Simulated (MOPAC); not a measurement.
**CH$_{3}$ClSSn: ts check calculation**

System: CH$_{3}$ClSSn, SMILES C[S][Sn][Cl].
Method: PM7-HH, closed shell, dispersion built in (MOPAC 23.2.5).

The geometry was optimised with PM7-HH.

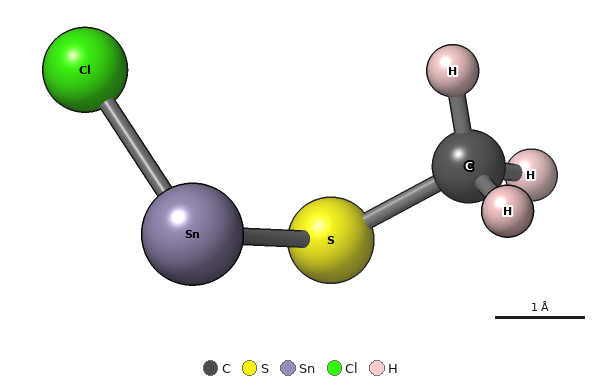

Fig. 1: The structure as given in the input (ball-and-stick view, seen at a tilt). Sticks mark near contacts.

## Summary

```tsv
quantity	value
outcome	converged
heat of formation	−10.89 kcal/mol
basis functions	29
hardware	1 thread of Intel Xeon (Granite Rapids), 192 GiB of memory available, shared host
peak memory	0.12 GiB
```

MOPAC's energies along a path are heats of formation.

## Input (mol.mop)
```
forcets pm7-hh aux(precision=9) threads=1


C 0.013135 1 0.016894 1 0.061249 1
S 1.850521 1 -0.002347 1 -0.052698 1
Sn 2.612871 1 2.297393 1 -0.021160 1
Cl 3.153549 1 2.367009 1 2.241488 1
H -0.315759 1 0.428698 1 1.038203 1
H -0.434484 1 0.581888 1 -0.781338 1
H -0.298403 1 -1.053265 1 -0.006941 1
```

Run as:
```bash
mopac mol.mop
```

## Log
```
MOPAC v23.2.5
PM7-HH CALCULATION RESULTS

 *  PM7        - The PM7 Hamiltonian to be used
 *  FORCETS    - VERIFY THAT TRANSITION STATE IS GENUINE
 *  THREADS=1  - MULTI-THREADING NOT USED
 *  AUX        - OUTPUT AUXILIARY INFORMATION
forcets pm7-hh aux(precision=9) threads=1

   ATOM   CHEMICAL          X               Y               Z
  NUMBER   SYMBOL      (ANGSTROMS)     (ANGSTROMS)     (ANGSTROMS)

     1       C          0.01313500  *   0.01689400  *   0.06124900  *
     2       S          1.85052100  *  -0.00234700  *  -0.05269800  *
     3      Sn          2.61287100  *   2.29739300  *  -0.02116000  *
     4      Cl          3.15354900  *   2.36700900  *   2.24148800  *
     5       H         -0.31575900  *   0.42869800  *   1.03820300  *
     6       H         -0.43448400  *   0.58188800  *  -0.78133800  *
     7       H         -0.29840300  *  -1.05326500  *  -0.00694100  *

          CARTESIAN COORDINATES

    NO.       ATOM           X           Y           Z

     1         C          0.0131      0.0169      0.0612
     2         S          1.8505     -0.0023     -0.0527
     3        Sn          2.6129      2.2974     -0.0212
     4        Cl          3.1535      2.3670      2.2415
     5         H         -0.3158      0.4287      1.0382
     6         H         -0.4345      0.5819     -0.7813
     7         H         -0.2984     -1.0533     -0.0069

           Empirical Formula: C H3 S Sn Cl  =     7 atoms

      MOLECULAR POINT GROUP   :   C1

      RHF CALCULATION, NO. OF DOUBLY OCCUPIED LEVELS = 12

          HEAT OF FORMATION =     -10.892911 KCALS/MOLE
 DIPOLE           X         Y         Z       TOTAL
 POINT-CHG.    -1.395     3.615    -4.927     6.268
 HYBRID        -0.587    -2.419     2.499     3.527
 SUM           -1.982     1.195    -2.428     3.354

          GRADIENT NORM =   0.09383

          ORIENTATION OF MOLECULE IN FORCE CALCULATION

    NO.       ATOM         X         Y         Z

     1          C       0.0131    0.0169    0.0612
     2          S       1.8505   -0.0023   -0.0527
     3         Sn       2.6129    2.2974   -0.0212
     4         Cl       3.1535    2.3670    2.2415
     5          H      -0.3158    0.4287    1.0382
     6          H      -0.4345    0.5819   -0.7813
     7          H      -0.2984   -1.0533   -0.0069

    FIRST DERIVATIVES WILL BE USED IN THE CALCULATION OF SECOND DERIVATIVES

          ESTIMATED TIME TO COMPLETE CALCULATION =        0.33 SECONDS
 STEP:   1 TIME =     0.01 SECS, INTEGRAL =      0.01 TIME LEFT: 172799.98
 STEP:   2 TIME =     0.00 SECS, INTEGRAL =      0.01 TIME LEFT: 172799.98
 STEP:   3 TIME =     0.00 SECS, INTEGRAL =      0.02 TIME LEFT: 172799.98
 STEP:   4 TIME =     0.00 SECS, INTEGRAL =      0.02 TIME LEFT: 172799.97
 STEP:   5 TIME =     0.01 SECS, INTEGRAL =      0.03 TIME LEFT: 172799.96
 STEP:   6 TIME =     0.00 SECS, INTEGRAL =      0.03 TIME LEFT: 172799.96
 STEP:   7 TIME =     0.00 SECS, INTEGRAL =      0.04 TIME LEFT: 172799.96
 STEP:   8 TIME =     0.01 SECS, INTEGRAL =      0.04 TIME LEFT: 172799.95
 STEP:   9 TIME =     0.00 SECS, INTEGRAL =      0.05 TIME LEFT: 172799.95
 STEP:  10 TIME =     0.00 SECS, INTEGRAL =      0.05 TIME LEFT: 172799.94
 STEP:  11 TIME =     0.00 SECS, INTEGRAL =      0.05 TIME LEFT: 172799.94
 STEP:  12 TIME =     0.00 SECS, INTEGRAL =      0.06 TIME LEFT: 172799.93
 STEP:  13 TIME =     0.00 SECS, INTEGRAL =      0.06 TIME LEFT: 172799.93
 STEP:  14 TIME =     0.00 SECS, INTEGRAL =      0.07 TIME LEFT: 172799.93
 STEP:  15 TIME =     0.00 SECS, INTEGRAL =      0.07 TIME LEFT: 172799.92
 STEP:  16 TIME =     0.01 SECS, INTEGRAL =      0.08 TIME LEFT: 172799.91
 STEP:  17 TIME =     0.00 SECS, INTEGRAL =      0.08 TIME LEFT: 172799.91
 STEP:  18 TIME =     0.00 SECS, INTEGRAL =      0.09 TIME LEFT: 172799.91
 STEP:  19 TIME =     0.00 SECS, INTEGRAL =      0.09 TIME LEFT: 172799.90
 STEP:  20 TIME =     0.00 SECS, INTEGRAL =      0.09 TIME LEFT: 172799.90
 STEP:  21 TIME =     0.00 SECS, INTEGRAL =      0.10 TIME LEFT: 172799.89

(To convert to Hartree/Bohr^2, multiply by (10^(-21) x N x a0^2)/(4.184 x 627.51) =  0.0642)

           FORCE MATRIX IN MILLIDYNES/ANGSTROM

                  C  1       S  2      Sn  3      Cl  4       H  5       H  6
 ------------------------------------------------------------------------------
     C    1   9.258494
     S    2   1.973490   4.340035
    Sn    3   0.147864   2.378737   3.604301
    Cl    4   0.039393   0.175364   2.440369   2.498247
     H    5   3.349296   0.510646   0.047358   0.014821   4.158939
     H    6   3.357197   0.510492   0.052679   0.010161   0.588352   4.169832
     H    7   3.311952   0.529989   0.024822   0.004802   0.595819   0.595784

                  H  7
 ------------------
     H    7   4.122665

          MOLECULAR WEIGHT =  201.24

          ROTATIONAL CONSTANTS IN CM(-1)

          A =    0.11241447   B =    0.04824273   C =    0.03789597

           PRINCIPAL MOMENTS OF INERTIA IN UNITS OF 10**(-40)*GRAM-CM**2

          A =      249.0138   B =      580.2481   C =      738.6736

          HEAT OF FORMATION =     -10.892911 KCALS/MOLE

          ZERO POINT ENERGY      22.759 KCAL/MOL

         NOTE: SYSTEM IS NOT A GROUND STATE, THEREFORE ZERO POINT
         ENERGY IS NOT MEANINGFULL. ZERO POINT ENERGY PRINTED
         DOES NOT INCLUDE THE  4 IMAGINARY FREQUENCIES

                         Atoms used in the FORCETS calculation

             1     C   0.01313500 +1   0.01689400 +1   0.06124900 +1
             2     S   1.85052100 +1  -0.00234700 +1  -0.05269800 +1
             3    Sn   2.61287100 +1   2.29739300 +1  -0.02116000 +1
             4    Cl   3.15354900 +1   2.36700900 +1   2.24148800 +1
             5     H  -0.31575900 +1   0.42869800 +1   1.03820300 +1
             6     H  -0.43448400 +1   0.58188800 +1  -0.78133800 +1
             7     H  -0.29840300 +1  -1.05326500 +1  -0.00694100 +1

           NORMAL COORDINATE ANALYSIS (Total motion = 1 Angstrom)

   Root No.       1         2         3         4         5         6         7         8

                 1 A       2 A       3 A       4 A       5 A       6 A       7 A       8 A

                 -58.7      -8.3      -4.9      -1.3       0.7       1.4       9.9     100.4

           1    0.0122   -0.0813   -0.0594    0.1324   -0.0777    0.0190    0.0616    0.0047
           2    0.0078    0.0971    0.1293    0.0404    0.0843   -0.0050   -0.0632    0.0006
           3    0.1675    0.1232   -0.1100    0.0094    0.0419    0.1071    0.0694    0.0058
           4   -0.0022   -0.0856   -0.0579    0.1348   -0.0765    0.0210    0.0523    0.0051
           5    0.0068    0.0200    0.0565    0.0605    0.1094   -0.0146    0.0304    0.0047
           6   -0.0633    0.0679   -0.0749    0.0445    0.0567    0.1412   -0.0948    0.0134
           7    0.0177    0.0086    0.0359    0.1050   -0.1106    0.0355   -0.0474    0.0007
           8    0.0003   -0.0102    0.0243    0.0711    0.1211   -0.0203    0.0619    0.0069
           9   -0.0077   -0.0077    0.0075   -0.0080    0.0294    0.2051    0.0223   -0.0045
          10   -0.0612    0.0991   -0.0122    0.0651   -0.1292   -0.0052    0.1520   -0.0091
          11   -0.0094    0.0124   -0.0615    0.1425    0.1618   -0.0732   -0.0982   -0.0278
          12    0.0118   -0.0300    0.0217   -0.0006    0.0325    0.2165   -0.0203   -0.0005
          13    0.1301   -0.0354   -0.0606    0.1089   -0.0915    0.0031    0.1278   -0.0274
          14   -0.0085    0.1377    0.1085    0.0633    0.0943   -0.0232   -0.1411    0.2818
          15    0.2140    0.1215   -0.1016   -0.0082    0.0331    0.1094    0.1244   -0.1252
          16   -0.0884   -0.0838   -0.0197    0.1411   -0.0792    0.0387   -0.0389    0.0143
          17    0.0224    0.0917    0.1779    0.0115    0.0651    0.0155   -0.0304   -0.2565
          18    0.2305    0.1208   -0.0984   -0.0146    0.0298    0.1104    0.1447   -0.1733
          19    0.0022   -0.1264   -0.1030    0.1471   -0.0616    0.0132    0.1058    0.0278
          20    0.0093    0.1078    0.1448    0.0346    0.0787   -0.0015   -0.0735   -0.0263
          21    0.1871    0.1624   -0.1538    0.0331    0.0556    0.0789    0.0285    0.3182

   Root No.       9        10        11        12        13        14        15        16

                 9 A      10 A      11 A      12 A      13 A      14 A      15 A      16 A

                 119.5     156.7     390.1     401.8     711.0     919.4     928.6    1368.2

           1    0.0217    0.0602    0.0516    0.0821    0.2906   -0.0031   -0.0103   -0.0469
           2    0.0105    0.1726    0.0122    0.0190    0.0130   -0.0014    0.0622   -0.0241
           3    0.0235    0.0055   -0.0046   -0.0019   -0.0173   -0.0638   -0.0007    0.0061
           4    0.0267    0.0628    0.0329    0.0532   -0.1277    0.0004    0.0031   -0.0061
           5    0.0150   -0.0366    0.1788    0.2822   -0.0127    0.0004   -0.0166   -0.0007
           6    0.1151   -0.0070    0.0029    0.0078    0.0070    0.0126   -0.0001    0.0003
           7    0.0038   -0.0239   -0.0409   -0.0146    0.0002    0.0001    0.0002   -0.0001
           8    0.0260   -0.0130   -0.0523   -0.0749    0.0024   -0.0001    0.0008    0.0000
           9   -0.0299    0.0022   -0.1063    0.0391    0.0001    0.0003    0.0001   -0.0000
          10   -0.0459   -0.0013    0.0854   -0.0344    0.0002   -0.0001   -0.0000    0.0000
          11   -0.1048   -0.0002    0.0125   -0.0067    0.0004    0.0001   -0.0000    0.0000
          12   -0.0122   -0.0034    0.3548   -0.1369    0.0002   -0.0001   -0.0002    0.0002
          13    0.0009    0.1122   -0.0049   -0.0074    0.1706    0.4160   -0.1749    0.2330
          14   -0.1975    0.2213   -0.0397   -0.0514   -0.0237    0.0303   -0.1028    0.2231
          15    0.1063    0.0026    0.0022   -0.0002   -0.0178    0.0849    0.0046   -0.0214
          16    0.0495    0.1184   -0.0302   -0.0231    0.1712   -0.3560   -0.2520    0.2117
          17    0.1978    0.2109   -0.0384   -0.0564   -0.0248   -0.0246   -0.1103    0.1739
          18    0.1363   -0.0004    0.0034    0.0006   -0.0068    0.1293    0.0268    0.0110
          19    0.0122   -0.0707    0.1826    0.2847    0.2305   -0.0401    0.4303    0.3227
          20    0.0292    0.2105   -0.0299   -0.0440   -0.0023    0.0007   -0.0869   -0.0891
          21   -0.2205    0.0223   -0.0123   -0.0143   -0.0136    0.1107   -0.0251   -0.0743

   Root No.      17        18        19        20        21

                17 A      18 A      19 A      20 A      21 A

                1370.8    1373.8    2615.0    2632.4    2820.9

           1    0.0328   -0.0108    0.0021   -0.0036   -0.0190
           2   -0.0468    0.0048   -0.0489    0.0088   -0.0006
           3   -0.0103   -0.0464   -0.0084   -0.0531    0.0009
           4    0.0030   -0.0009   -0.0003    0.0000   -0.0014
           5    0.0001   -0.0001   -0.0006    0.0001    0.0001
           6   -0.0002   -0.0001   -0.0001   -0.0006    0.0001
           7   -0.0000   -0.0000    0.0000   -0.0000   -0.0000
           8   -0.0000    0.0000    0.0000   -0.0000   -0.0000
           9    0.0000   -0.0000    0.0000    0.0000   -0.0000
          10   -0.0000   -0.0000    0.0000    0.0000    0.0000
          11   -0.0000    0.0000   -0.0000    0.0000    0.0000
          12   -0.0000   -0.0000   -0.0000   -0.0000    0.0000
          13   -0.2618   -0.0635   -0.0786   -0.1300    0.0802
          14    0.2807   -0.2248    0.0686    0.1814   -0.1260
          15   -0.2092    0.0714    0.2463    0.3600   -0.2920
          16   -0.2076    0.1555   -0.0811    0.1884    0.1180
          17    0.2783    0.2167    0.0702   -0.2501   -0.1748
          18    0.2992    0.0612   -0.1700    0.3354    0.2581
          19   -0.0153    0.0659    0.1413   -0.0159    0.0735
          20   -0.0038   -0.0462    0.4593   -0.0393    0.3089
          21    0.0404    0.4257    0.0257   -0.0466    0.0207

           MASS-WEIGHTED COORDINATE ANALYSIS (NORMAL COORDINATES)

   Root No.       1         2         3         4         5         6         7         8

                 1 A       2 A       3 A       4 A       5 A       6 A       7 A       8 A

                 -58.7      -8.3      -4.9      -1.3       0.7       1.4       9.9     100.4

           1    0.0467   -0.2468   -0.1813    0.2341   -0.1123    0.0234    0.1322    0.0277
           2    0.0299    0.2948    0.3949    0.0714    0.1218   -0.0062   -0.1356    0.0037
           3    0.6428    0.3739   -0.3359    0.0166    0.0606    0.1322    0.1490    0.0343
           4   -0.0138   -0.4243   -0.2892    0.3894   -0.1807    0.0423    0.1834    0.0493
           5    0.0424    0.0994    0.2819    0.1749    0.2584   -0.0295    0.1066    0.0454
           6   -0.3969    0.3367   -0.3739    0.1286    0.1339    0.2849   -0.3324    0.1294
           7    0.2138    0.0817    0.3443    0.5835   -0.5026    0.1379   -0.3199    0.0129
           8    0.0031   -0.0969    0.2332    0.3954    0.5503   -0.0789    0.4175    0.1286
           9   -0.0934   -0.0734    0.0723   -0.0444    0.1333    0.7960    0.1508   -0.0835
          10   -0.4036    0.5166   -0.0642    0.1977   -0.3207   -0.0109    0.5606   -0.0928
          11   -0.0617    0.0649   -0.3227    0.4329    0.4017   -0.1553   -0.3624   -0.2824
          12    0.0780   -0.1566    0.1137   -0.0019    0.0808    0.4592   -0.0750   -0.0048
          13    0.1447   -0.0312   -0.0536    0.0558   -0.0383    0.0011    0.0795   -0.0469
          14   -0.0094    0.1211    0.0960    0.0324    0.0395   -0.0083   -0.0878    0.4828
          15    0.2380    0.1068   -0.0899   -0.0042    0.0139    0.0391    0.0774   -0.2146
          16   -0.0982   -0.0737   -0.0174    0.0723   -0.0332    0.0138   -0.0242    0.0244
          17    0.0249    0.0806    0.1574    0.0059    0.0272    0.0055   -0.0189   -0.4395
          18    0.2563    0.1062   -0.0871   -0.0075    0.0125    0.0395    0.0900   -0.2969
          19    0.0024   -0.1112   -0.0911    0.0754   -0.0258    0.0047    0.0658    0.0477
          20    0.0103    0.0948    0.1281    0.0177    0.0330   -0.0005   -0.0457   -0.0451
          21    0.2080    0.1428   -0.1361    0.0170    0.0233    0.0282    0.0177    0.5451

   Root No.       9        10        11        12        13        14        15        16

                 9 A      10 A      11 A      12 A      13 A      14 A      15 A      16 A

                 119.5     156.7     390.1     401.8     711.0     919.4     928.6    1368.2

           1    0.0662    0.2287    0.0644    0.1357    0.7806   -0.0170   -0.0585   -0.2809
           2    0.0322    0.6556    0.0152    0.0315    0.0350   -0.0077    0.3545   -0.1445
           3    0.0719    0.0208   -0.0057   -0.0031   -0.0466   -0.3513   -0.0039    0.0363
           4    0.1331    0.3894    0.0670    0.1435   -0.5606    0.0037    0.0293   -0.0596
           5    0.0746   -0.2273    0.3642    0.7616   -0.0558    0.0035   -0.1548   -0.0068
           6    0.5746   -0.0433    0.0059    0.0210    0.0309    0.1137   -0.0005    0.0031
           7    0.0366   -0.2857   -0.1603   -0.0756    0.0015    0.0009    0.0032   -0.0026
           8    0.2494   -0.1546   -0.2052   -0.3887    0.0206   -0.0011    0.0135    0.0001
           9   -0.2867    0.0258   -0.4165    0.2031    0.0010    0.0056    0.0018   -0.0007
          10   -0.2410   -0.0084    0.1830   -0.0976    0.0008   -0.0007   -0.0004    0.0004
          11   -0.5502   -0.0014    0.0268   -0.0189    0.0016    0.0013   -0.0000    0.0003
          12   -0.0638   -0.0220    0.7602   -0.3886    0.0009   -0.0011   -0.0023    0.0020
          13    0.0008    0.1234   -0.0018   -0.0035    0.1327    0.6637   -0.2885    0.4044
          14   -0.1748    0.2434   -0.0143   -0.0246   -0.0184    0.0483   -0.1695    0.3872
          15    0.0941    0.0029    0.0008   -0.0001   -0.0139    0.1355    0.0075   -0.0371
          16    0.0438    0.1302   -0.0109   -0.0110    0.1332   -0.5680   -0.4156    0.3673
          17    0.1750    0.2320   -0.0139   -0.0270   -0.0193   -0.0393   -0.1819    0.3018
          18    0.1206   -0.0005    0.0012    0.0003   -0.0053    0.2063    0.0443    0.0190
          19    0.0108   -0.0778    0.0660    0.1362    0.1793   -0.0639    0.7098    0.5599
          20    0.0258    0.2316   -0.0108   -0.0211   -0.0018    0.0011   -0.1434   -0.1546
          21   -0.1951    0.0246   -0.0044   -0.0068   -0.0106    0.1765   -0.0415   -0.1289

   Root No.      17        18        19        20        21

                17 A      18 A      19 A      20 A      21 A

                1370.8    1373.8    2615.0    2632.4    2820.9

           1    0.1700   -0.0631    0.0118   -0.0189   -0.1153
           2   -0.2424    0.0278   -0.2763    0.0466   -0.0036
           3   -0.0534   -0.2709   -0.0473   -0.2799    0.0055
           4    0.0254   -0.0083   -0.0025    0.0002   -0.0136
           5    0.0008   -0.0011   -0.0051    0.0007    0.0008
           6   -0.0019   -0.0009   -0.0007   -0.0048    0.0007
           7   -0.0000   -0.0002    0.0003   -0.0001   -0.0002
           8   -0.0001    0.0000    0.0003   -0.0001   -0.0006
           9    0.0001   -0.0003    0.0001    0.0004   -0.0002
          10   -0.0003   -0.0000    0.0000    0.0001    0.0000
          11   -0.0002    0.0003   -0.0000    0.0001    0.0000
          12   -0.0004   -0.0000   -0.0001   -0.0003    0.0004
          13   -0.3932   -0.1075   -0.1287   -0.1986    0.1408
          14    0.4215   -0.3803    0.1123    0.2772   -0.2212
          15   -0.3141    0.1207    0.4032    0.5499   -0.5128
          16   -0.3118    0.2630   -0.1328    0.2877    0.2072
          17    0.4179    0.3664    0.1149   -0.3820   -0.3070
          18    0.4492    0.1034   -0.2784    0.5124    0.4532
          19   -0.0230    0.1114    0.2314   -0.0243    0.1290
          20   -0.0057   -0.0781    0.7522   -0.0601    0.5423
          21    0.0607    0.7200    0.0422   -0.0712    0.0364

 *                    *
 * JOB ENDED NORMALLY *
 *                    *

 TOTAL JOB TIME:             0.11 SECONDS

 == MOPAC DONE ==
```
